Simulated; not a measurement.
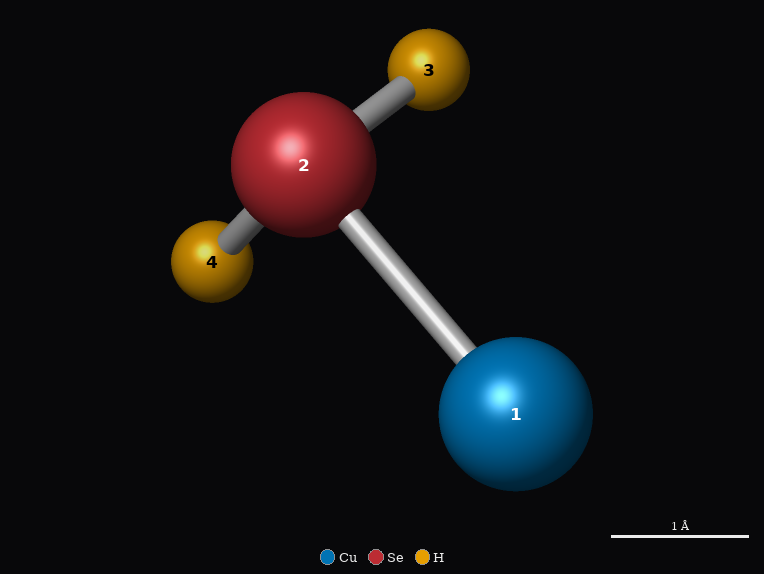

(Drawn from a calculation with the program.)

The view is orthographic, and the bar gives the scale. Charge +1, singlet. Geometry: a pair of rigid molecules at a changed separation.

Give an XYZ file in the frame of the picture: x to the right, y up, z towards the viewer, origin at the mean of the atomic positions.

```xyz
4
CuH2Se
Cu   1.10  -1.36   0.92
Se  -0.45   0.46   0.37
H    0.46   1.15  -0.56
H   -1.12  -0.25  -0.74
```

Timing: the PBE-D4/def2-TZVPPD run behind this (4 atoms in its input) took 1.5 s on 2 threads of Intel Xeon Platinum 8488C. The host was shared, and the program was a development build.
